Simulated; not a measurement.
```yaml
atoms:
  - { symbol: Ti, position_ang: [-0.1123, -0.0382, -0.0910] }
  - { symbol: C, position_ang: [-1.9483, -0.0206, 1.5232] }
  - { symbol: C, position_ang: [-0.9635, 0.9161, 1.9238] }
  - { symbol: C, position_ang: [0.2057, 0.1791, 2.2866] }
  - { symbol: C, position_ang: [-0.0702, -1.2020, 2.1158] }
  - { symbol: C, position_ang: [-1.3859, -1.3276, 1.6193] }
  - { symbol: H, position_ang: [-2.9484, 0.2231, 1.1608] }
  - { symbol: H, position_ang: [-1.0731, 2.0013, 1.9463] }
  - { symbol: H, position_ang: [1.1592, 0.6030, 2.6027] }
  - { symbol: H, position_ang: [0.6538, -2.0111, 2.2220] }
  - { symbol: H, position_ang: [-1.8762, -2.2587, 1.3266] }
  - { symbol: C, position_ang: [-0.0015, -0.4144, -2.5062] }
  - { symbol: C, position_ang: [-0.5717, 0.8693, -2.3496] }
  - { symbol: C, position_ang: [-1.8227, 0.7283, -1.6901] }
  - { symbol: C, position_ang: [-2.0127, -0.6586, -1.4319] }
  - { symbol: C, position_ang: [-0.8847, -1.3698, -1.9329] }
  - { symbol: H, position_ang: [1.0021, -0.6253, -2.8756] }
  - { symbol: H, position_ang: [-0.1098, 1.8118, -2.6438] }
  - { symbol: H, position_ang: [-2.4943, 1.5393, -1.4003] }
  - { symbol: H, position_ang: [-2.8741, -1.1064, -0.9334] }
  - { symbol: H, position_ang: [-0.7103, -2.4446, -1.8613] }
  - { symbol: C, position_ang: [1.0438, 1.8551, -0.1808] }
  - { symbol: H, position_ang: [1.7894, 1.8112, -0.9998] }
  - { symbol: H, position_ang: [1.6122, 2.0262, 0.7540] }
  - { symbol: H, position_ang: [0.4246, 2.7607, -0.3493] }
  - { symbol: O, position_ang: [1.5847, -1.0151, -0.2108] }
  - { symbol: C, position_ang: [2.7985, -0.7605, 0.3550] }
  - { symbol: H, position_ang: [3.1619, 0.2869, 0.2165] }
  - { symbol: H, position_ang: [3.6009, -1.4212, -0.0617] }
  - { symbol: H, position_ang: [2.8229, -0.9372, 1.4661] }
```

Geometry: r2SCAN-D4/def2-SVP; the highest occupied orbital lies above zero, a sign that basis and functional describe the outermost electron poorly.

The calculation used UKS PBE0-D4/def2-TZVP.

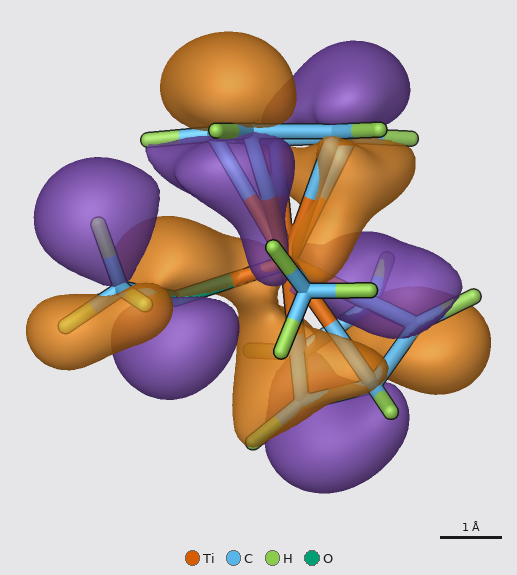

C12H16OTi (TiCp2Me(OMe)) (charge −1, doublet). The HOMO−1 (α) at ±0.05 Å⁻³ᐟ² (orange and purple are the two phases), seen at an oblique angle.

**Describe this orbital and give its energy.**

By Hirshfeld shares it lies mainly on O26 (about 30 %), C12 (about 10 %), C4 (about 5 %), Ti1 (about 5 %) and C2 (about 5 %). Its energy is −1.90 eV.

The PBE0-D4/def2-TZVP single point behind this (30 atoms in its input) took 13 s (wall time) on one NVIDIA H100 GPU, with 2 threads of AMD EPYC 7R13. Launch command: `dft run in.yaml --threads 2 --pin off --events-out ev --progress --plain --max-ram 32768MiB --backend cuda --devices 0, --max-vram 18GiB`. The host and GPU were shared, and the program was a development build.
